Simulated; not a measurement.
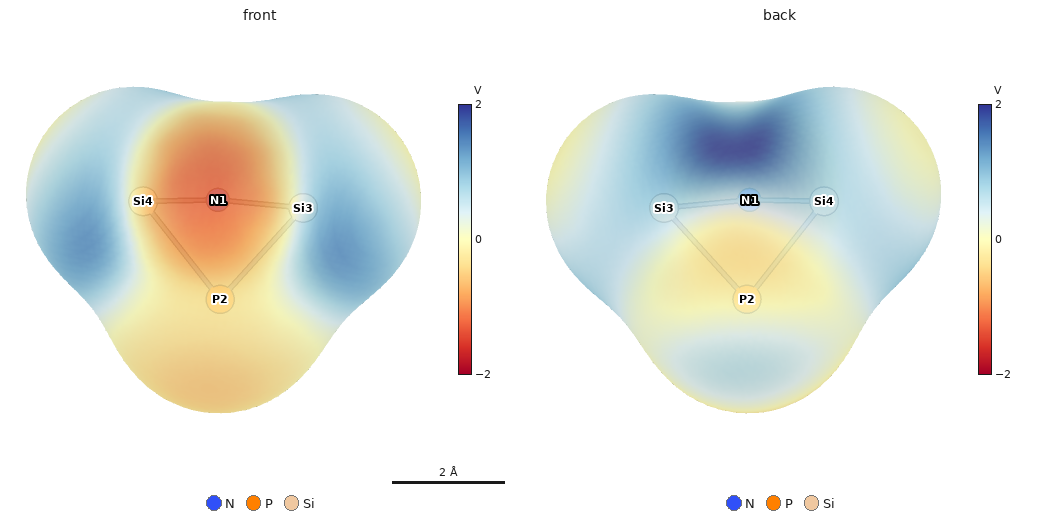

Figure 1: NPSi₂. The molecular electrostatic potential painted on the density surface at 0.002 e/bohr³, seen from the front and from behind; the colour scale runs from red (negative) to blue (positive).

Geometry: PBE0-D3(BJ)/def2-SVP.

Method: isolated molecule in a Gaussian basis; Kohn-Sham density functional theory, functional PBE0.

```yaml
atoms:
  - { symbol: N, position_ang: [0.4514, 0.1731, -0.3534] }
  - { symbol: P, position_ang: [-1.2995, 1.2300, 0.1963] }
  - { symbol: Si, position_ang: [0.6353, 1.8693, -0.7259] }
  - { symbol: Si, position_ang: [0.1093, -0.0770, 1.3408] }
```

**Where is the surface potential most negative and most positive?**

The most negative region (about −1.2 V, or −28 kcal/mol for a unit charge) lies over N1, the most positive (about +1.8 V, or +42 kcal/mol for a unit charge) over Si3 and Si4. N1 is a likely acceptor of a hydrogen bond.

**What dipole moment does the calculation give?**

Its dipole moment is 1.03 D.

Timing: the run behind this (4 atoms in its input) took 7.8 s (wall time) on one thread of Arm Neoverse V1. The command was `dft run input.yaml --threads 1 --pin off --max-ram 2610MiB --events-out events.jsonl --progress --plain --runs-dir runs`. The host was shared, so the time is rough. The program was a development build.
